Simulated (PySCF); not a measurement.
## Run report: CH (charge +1), single-point calculation

System: CH, charge +1.
Method: ROHF/sto-3g, gradient (PySCF 2.14.0).

Figures and captions count atoms from 1; the log counts them from 0 in places.

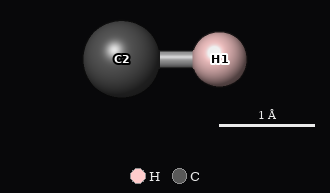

*The structure as given in the input (ball-and-stick view, seen at a tilt; atoms are numbered from 1 in the order of the input).*

**Input**
```python
from pyscf import gto, scf

mol = gto.M(
    atom='H 0 0 0; C 0 0 1.03',
    basis='sto-3g',
    charge=1,
    spin=0,
    verbose=4,
)
mf = scf.ROHF(mol)
mf.kernel()
mf.nuc_grad_method().kernel()
mf.dip_moment()
print('orbital energies (hartree):', mf.mo_energy[..., max(0, mol.nelec[1]-3):mol.nelec[0]+3].round(4))
```

Run on 1 CPU thread, shared host.

Launch command:
```bash
OMP_NUM_THREADS=1 python input.py
```

**The program's output**
```
PySCF version 2.14.0

[INPUT] verbose = 4
[INPUT] num. atoms = 2
[INPUT] num. electrons = 6
[INPUT] charge = 1
[INPUT] spin (= nelec alpha-beta = 2S) = 0
[INPUT] symmetry False subgroup None
[INPUT] Mole.unit = angstrom
[INPUT] Symbol           X                Y                Z      unit          X                Y                Z       unit  Magmom
[INPUT]  1 H      0.000000000000   0.000000000000   0.000000000000 AA    0.000000000000   0.000000000000   0.000000000000 Bohr   0.0
[INPUT]  2 C      0.000000000000   0.000000000000   1.030000000000 AA    0.000000000000   0.000000000000   1.946417908302 Bohr   0.0

nuclear repulsion = 3.08258569467961
number of shells = 4
number of NR pGTOs = 18
number of NR cGTOs = 6
basis = sto-3g
ecp = {}

******** <class 'pyscf.scf.rohf.ROHF'> ********
method = ROHF
initial guess = minao
damping factor = 0
level_shift factor = 0
DIIS = <class 'pyscf.scf.diis.CDIIS'>
diis_start_cycle = 1
diis_space = 8
diis_damp = 0
SCF conv_tol = 1e-09
SCF conv_tol_grad = None
SCF max_cycles = 50
direct_scf = True
direct_scf_tol = 1e-13
num. doubly occ = 3  num. singly occ = 0
Set gradient conv threshold to 3.16228e-05
init E= -37.4654600751449
  HOMO = -0.197541967574589  LUMO = 0.0505047168027123  gap/eV = 6.74969
cycle= 1 E= -37.4151811032867  delta_E= 0.0503  |g|= 0.223  |ddm|= 1.13
  HOMO = -0.904781359120574  LUMO = -0.343012827912277  gap/eV = 15.28650
cycle= 2 E= -37.4362309995518  delta_E= -0.021  |g|= 0.0276  |ddm|= 0.274
  HOMO = -0.877436865233253  LUMO = -0.302508272402389  gap/eV = 15.64460
cycle= 3 E= -37.4365803045983  delta_E= -0.000349  |g|= 0.00185  |ddm|= 0.0429
  HOMO = -0.877191509983634  LUMO = -0.302499862363729  gap/eV = 15.63816
cycle= 4 E= -37.4365820389564  delta_E= -1.73e-06  |g|= 9.48e-05  |ddm|= 0.00396
  HOMO = -0.877274056460531  LUMO = -0.302488032569224  gap/eV = 15.64072
cycle= 5 E= -37.4365820426838  delta_E= -3.73e-09  |g|= 2.98e-06  |ddm|= 0.00016
  HOMO = -0.877269148139618  LUMO = -0.302488331281353  gap/eV = 15.64058
cycle= 6 E= -37.4365820426875  delta_E= -3.69e-12  |g|= 2.87e-09  |ddm|= 4e-06
  HOMO = -0.877269147507066  LUMO = -0.302488331356356  gap/eV = 15.64058
```

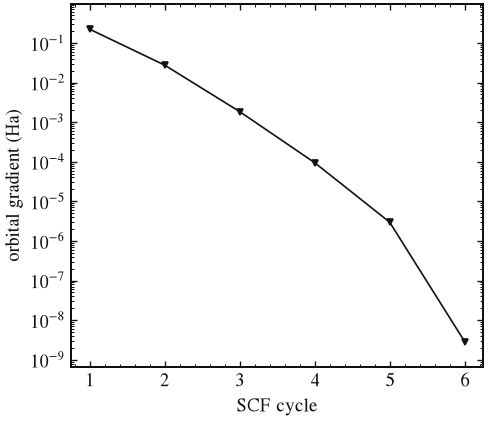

*Convergence of the self-consistent field: orbital gradient against the SCF cycle.*

The residual falls at every step.

```
Extra cycle  E= -37.4365820426875  delta_E= -2.13e-14  |g|= 6.08e-10  |ddm|= 4.64e-09
converged SCF energy = -37.4365820426875

******** <class 'pyscf.grad.rohf.Gradients'> for <class 'pyscf.scf.rohf.ROHF'> ********
unit = Eh/Bohr
--------------- ROHF gradients ---------------
         x                y                z
0 H     0.0000000000     0.0000000000     0.1526962037
1 C    -0.0000000000    -0.0000000000    -0.1526962037
----------------------------------------------

WARN: System has nonzero charge 1; the dipole moment is origin-dependent.
Location of origin: [0. 0. 0.]

Dipole moment(X, Y, Z, Debye): -0.00000,  0.00000,  2.80041
orbital energies (hartree): [-11.7238  -1.2947  -0.8773  -0.3025  -0.3025   0.2702]
```

**Summary**

| quantity | value |
| --- | --- |
| outcome | converged |
| SCF energy | −37.436582 hartree |
| wall time | 0.64 s |

Hardware: one thread of Arm Neoverse V2. The machine was shared with other jobs.
